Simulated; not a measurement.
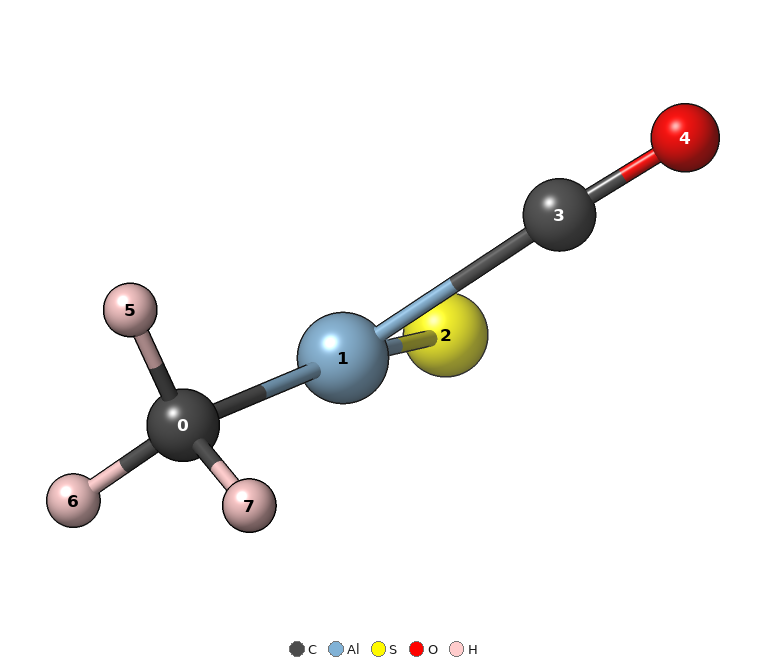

Starting geometry of the run. Atoms are numbered from 0, in the order of the input.

Input file:

```yaml
crystal:
  periodic: [false, false, false]
  atoms:
    - {symbol: C, position_ang: [-1.310774, -0.376143, 0.463379]}
    - {symbol: Al, position_ang: [0.613997, -0.341385, 0.291941]}
    - {symbol: S, position_ang: [2.569033, -0.810897, 0.633331]}
    - {symbol: C, position_ang: [1.341283, 0.994785, -1.124349]}
    - {symbol: O, position_ang: [1.980744, 1.622233, -1.810209]}
    - {symbol: H, position_ang: [-1.783397, -0.661090, -0.480677]}
    - {symbol: H, position_ang: [-1.621173, -1.092371, 1.227432]}
    - {symbol: H, position_ang: [-1.697512, 0.607667, 0.743253]}
basis:
  gaussian: {orbitals: def2-SVP}
hamiltonian: {xc: {name: PBE}, dispersion: d4}
md: {timestep: 0.5 fs, n_steps: 50, ensemble: nvt_langevin, temperature: 300, initial_velocities: maxwell_boltzmann, friction: 0.01, seed: 91}
```

It was started with:

```sh
dft run in.yaml --threads 2 --pin off --events-out ev --progress --plain --max-ram 4352MiB
```

Output (its end):

```
mean field -21580.94867008 eV, -793.0852355331 hartree, gradient 2.1e-5 eV, S^2 0.000000; 1 other end points of the search recorded, 0 dependent functions left out
the calculation of the forces begins
reference -21580.94870379 eV, -793.0852367717 hartree; 26, 26 occupied and 67, 67 virtual orbitals, 1031 factors
md step    50: t =    25.00 fs  T =   173.8 K  F+E_penalty+E_count = -21581.11615547 eV  E_kin = 0.179744 eV  (30 SCF iters)
Total energy: -21581.11618917 eV, -793.0913917461 hartree
Atom 0 at    -1.402772    -0.475072     0.461798 Å, force     1.194178     2.072672    -0.114921 eV/Å
Atom 1 at     0.651226    -0.312716     0.310488 Å, force    -0.456838    -0.275222    -0.013569 eV/Å
Atom 2 at     2.665486    -0.830270     0.665725 Å, force    -0.933700     0.339591    -0.203364 eV/Å
Atom 3 at     1.280506     1.064720    -1.184046 Å, force     1.956465     1.121616    -1.253555 eV/Å
Atom 4 at     2.012430     1.680042    -1.872595 Å, force    -1.878942    -1.369998     1.535231 eV/Å
Atom 5 at    -1.823838    -0.962785    -0.415081 Å, force    -0.195365    -0.419438    -0.540395 eV/Å
Atom 6 at    -1.694292    -0.999616     1.367218 Å, force    -0.172743    -0.398143     0.570795 eV/Å
Atom 7 at    -1.853882     0.585204     0.496135 Å, force     0.486945    -1.071079     0.019778 eV/Å
Dipole moment:    -0.740171     0.275464    -0.206658 e Å
```

Self-consistency was reached.

Time and hardware: the calculation behind this (8 atoms in its input) needed 28 s of wall time on 2 threads of AMD EPYC 9B45. The host was shared, and the program was a development build.
